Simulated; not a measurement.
A series of calculations on CH4AlF and related structures

Part 1: Relaxation

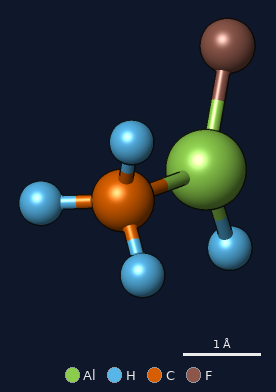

CH4AlF, before the relaxation. A ball-and-stick model, seen from a free direction.



Theory: RKS PBE0-D4/def2-TZVP.

The input:
```yaml
crystal:
  periodic: [false, false, false]
  atoms:
    - {symbol: Al, position_ang: [-0.402023, -0.019637, -0.732932]}
    - {symbol: H, position_ang: [-0.037796, -0.078787, -2.271471]}
    - {symbol: C, position_ang: [0.241338, -1.267458, 0.610387]}
    - {symbol: F, position_ang: [-1.737922, 0.916780, -0.353719]}
    - {symbol: H, position_ang: [1.312747, -1.459568, 0.498340]}
    - {symbol: H, position_ang: [0.066199, -0.905274, 1.626624]}
    - {symbol: H, position_ang: [-0.266123, -2.233452, 0.515534]}
basis:
  gaussian: {orbitals: def2-TZVP}
hamiltonian: {xc: pbe0, dispersion: d4}
relax: {f_tol: 0.005, max_steps: 200}
```

Command:
```bash
dft run in.yaml --threads 4 --pin off --events-out ev --progress --plain --max-ram 9574MiB
```

Predict the outcome.

Answer. The energy falls by 1.20 kcal/mol in 5 accepted moves (7 points after the start). The largest force component goes from 0.86 to 0.0033 eV/Å. The line search rejected the trial steps at points 1, 6 of the run, counted from 0. The atom that moves furthest after the best rigid fit is Al1 (0.11 Å). Largest moves by element: Al 0.11 Å, F 0.06 Å, H 0.05 Å, C 0.01 Å. Among the contacts that change: Al1–F4 1.675 → 1.654 Å, Al1–C3 1.943 → 1.938 Å.

Step by step:

```csv
step,"E − E(0), kcal/mol","largest force component, eV/Å",note
0,0.00,0.8622,
1,0.17,1.1151,rejected
2,-1.16,0.1229,
3,-1.18,0.0707,
4,-1.19,0.0253,
5,-1.19,0.0236,
6,-1.19,0.0243,rejected
7,-1.20,0.0033,
```

Final geometry:

```xyz
7

Al   -0.4767   -0.0954   -0.7545
H    -0.0113   -0.0413   -2.2631
C     0.2338   -1.2742    0.6096
F    -1.6915    0.9501   -0.3451
H     1.3085   -1.4334    0.4836
H     0.0545   -0.8935    1.6177
H    -0.2407   -2.2597    0.5447
```

The end point in the same view:

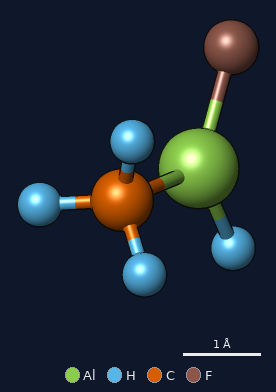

Part 2: Relaxation

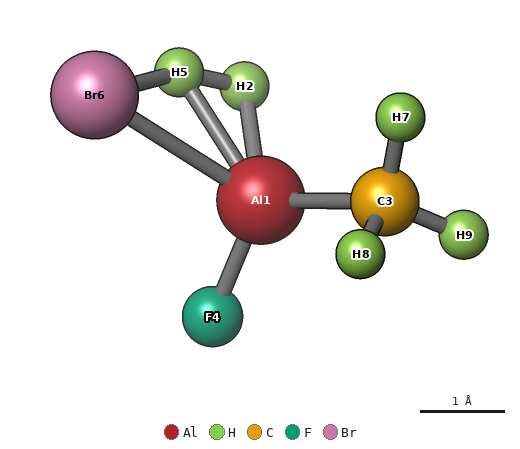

This is the input geometry for a relaxation of CH$_{5}$AlBrF (started from a transition state, displaced along its imaginary mode). A ball-and-stick model, seen at a tilt.

Method: RKS PBE0-D4/def2-TZVP.

The input:
```yaml
crystal:
  periodic: [false, false, false]
  atoms:
    - {symbol: Al, position_ang: [-0.565770, 0.277755, -0.287544]}
    - {symbol: H, position_ang: [0.128256, 0.921610, -1.706110]}
    - {symbol: C, position_ang: [0.298717, -1.237689, 0.554866]}
    - {symbol: F, position_ang: [-2.209505, 0.493897, -0.230355]}
    - {symbol: H, position_ang: [0.389284, 1.668197, -1.046610]}
    - {symbol: Br, position_ang: [0.526420, 2.459038, 0.452576]}
    - {symbol: H, position_ang: [1.384508, -1.164045, 0.453760]}
    - {symbol: H, position_ang: [0.063375, -1.197119, 1.624455]}
    - {symbol: H, position_ang: [-0.015385, -2.221643, 0.184962]}
basis:
  gaussian: {orbitals: def2-TZVP}
hamiltonian: {xc: pbe0, dispersion: d4}
relax: {f_tol: 0.005, max_steps: 200}
```

Command:
```bash
dft run in.yaml --threads 4 --pin off --events-out ev --progress --plain --max-ram 9574MiB
```

### What does the optimiser find from here?

The largest move after the best rigid fit is that of H5, 0.92 Å. By element the largest moves are H 0.92 Å, Br 0.68 Å, Al 0.65 Å, F 0.24 Å, C 0.14 Å. Among the contacts that change: H5–Br6 1.701 → 3.169 Å, Al1–H2 1.705 → 2.349 Å, Al1–H5 1.850 → 2.350 Å, Al1–Br6 2.549 → 2.256 Å. Bonds break, among them: Al1–H2 (1.71 → 2.35 Å), H5–Br6 (1.70 → 3.17 Å). Among the angles between lasting bonds that change: C3–Al1–Br6 110.6° → 122.0°, F4–Al1–Br6 107.6° → 116.1°, Al1–C3–H9 115.3° → 111.5°. After 26 accepted moves (29 points after the start) the energy has fallen by 121.1 kJ/mol. The largest force component goes from 0.89 to 0.0012 eV/Å. The line search rejected the trial steps at points 8, 26, 28 of the run, counted from 0. The forces were under the threshold at step 24 (counted from 0), but the run went on from there.

The structure at the end:

```xyz
9

Al   -0.5505    0.5699    0.2937
H    -0.0495    0.7150   -1.9965
C     0.3239   -1.1184    0.6177
F    -2.0619    0.6368   -0.3633
H     0.5589    1.0630   -1.7187
Br    0.2770    2.5144    1.0839
H     1.4077   -1.0286    0.5104
H     0.1277   -1.4598    1.6385
H    -0.0333   -1.8922   -0.0658
```

The end point in the same view:

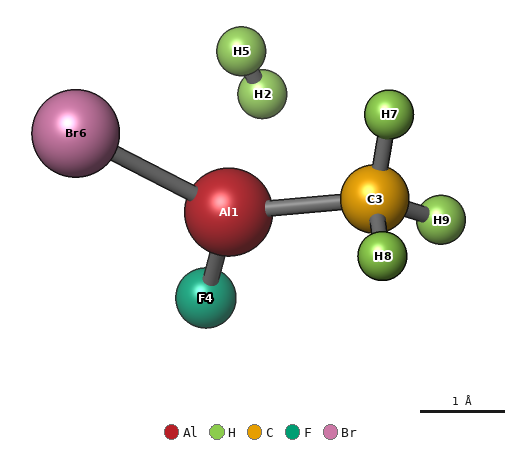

Part 3: Reaction

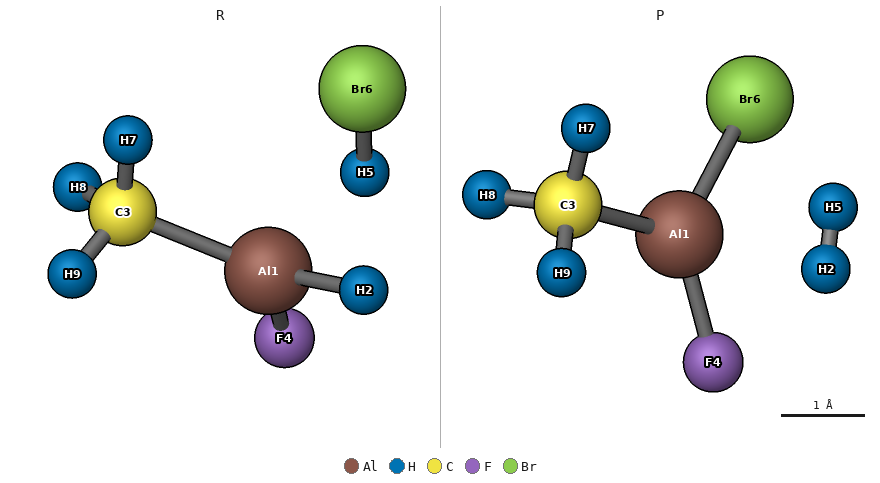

Reactant (R) and product (P) of one elementary step of CH$_{5}$AlBrF. Style: ball-and-stick. Shown at a tilt.

Stationary points at PBE0-D4/def2-TZVP, single-point energies with CCSD(T)/CBS, PBE0-D4, B97M-V, r2SCAN-D4 (def2-TZVPP where no basis is named). The energies are electronic, without zero-point or thermal terms, and both ends are the minima reached downhill from the saddle, with any fragments still in contact. CCSD(T)/CBS stands for a frozen-core estimate: MP2 correlation extrapolated from def2-TZVPP and def2-QZVPP, CCSD(T) minus MP2 from the smaller set.

R:
```xyz
9

Al   -0.3780   -0.0068   -0.7458
H     0.0341    0.0492   -2.2724
C     0.3176   -1.2794    0.5473
F    -1.7906    0.8063   -0.3601
H    -0.4668    2.7148    0.2894
Br    0.9073    2.3647    0.1231
H     1.4031   -1.3861    0.4604
H     0.0865   -0.9899    1.5756
H    -0.1133   -2.2728    0.3826
```

P:
```xyz
9

Al   -0.5546    0.5662    0.2931
H    -0.0430    0.7224   -1.9940
C     0.3261   -1.1192    0.6151
F    -2.0630    0.6285   -0.3711
H     0.5624    1.0721   -1.7119
Br    0.2598    2.5115    1.0947
H     1.4099   -1.0239    0.5135
H     0.1264   -1.4655    1.6335
H    -0.0240   -1.8921   -0.0731
```

> Predict the saddle point between them and the barrier.

Counted by bonded pieces, R holds CH₄AlF + HBr and P holds CH₃AlBrF + H₂. From R over the saddle to P, bonds form: Al1–Br6 (2.83 → 2.75 → 2.26 Å), H2–H5 (3.73 → 1.51 → 0.75 Å). Bonds break: Al1–H2 (1.58 → 1.63 → 2.35 Å), H5–Br6 (1.43 → 1.50 → 3.17 Å). The saddle has one imaginary mode, 283i cm⁻¹. With CCSD(T)/CBS the barrier is 23.8 kJ/mol from R and 152.8 kJ/mol from P, and P lies 129.0 kJ/mol below R. By Pauling bond orders of the changing bonds the saddle lies closer to R, the higher end, as Hammond's postulate suggests.

```
      level  barrier from R (kJ/mol)  barrier from P (kJ/mol)  P less R (kJ/mol)
CCSD(T)/CBS                     23.8                    152.8             −129.0
    PBE0-D4                     12.5                    138.8             −126.3
     B97M-V                     19.9                    134.6             −114.7
  r2SCAN-D4                      9.1                    140.8             −131.7
```

Against CCSD(T)/CBS, B97M-V comes closest on the barrier from R (−3.9 kJ/mol) and r2SCAN-D4 misses most (−14.7 kJ/mol).

Saddle geometry:

```xyz
9

Al   -0.5931    0.1652   -0.4062
H     0.0142    0.7762   -1.7861
C     0.2986   -1.2454    0.5718
F    -2.2043    0.4820   -0.2173
H     0.4813    1.9273   -0.9266
Br    0.5785    2.5011    0.4550
H     1.3846   -1.1764    0.4720
H     0.0493   -1.2016    1.6352
H    -0.0092   -2.2283    0.2022
```

The saddle point in the same view, with dashed sticks for the bonds that form or break:

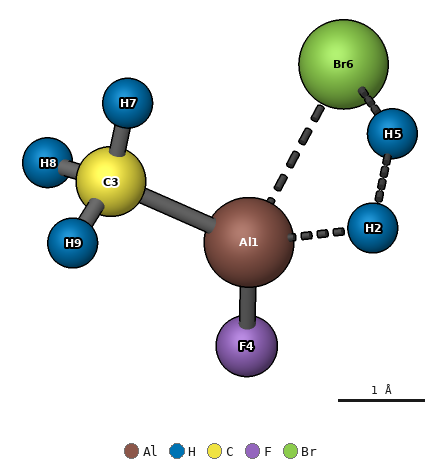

Wall times, where recorded: PBE0-D4/def2-TZVPP (3 runs, 9 atoms), 2.6 to 2.9 s each; r2SCAN-D4/def2-TZVPP (3 runs, 9 atoms), 3.9 to 4.1 s each; B97M-V/def2-TZVPP (3 runs, 9 atoms), 8 to 9 s each; PBE0-D4/def2-TZVP relaxation (7 atoms), 8.5 s; PBE0-D4/def2-TZVP (9 atoms), 89 s; PBE0-D4/def2-TZVP vibrational analysis (3 runs, 9 atoms), 1.9 to 2 min each. They ran on 4 threads of Arm Neoverse V2. This isn't a like-for-like benchmark. The hosts were shared with other jobs. The program was a development build.
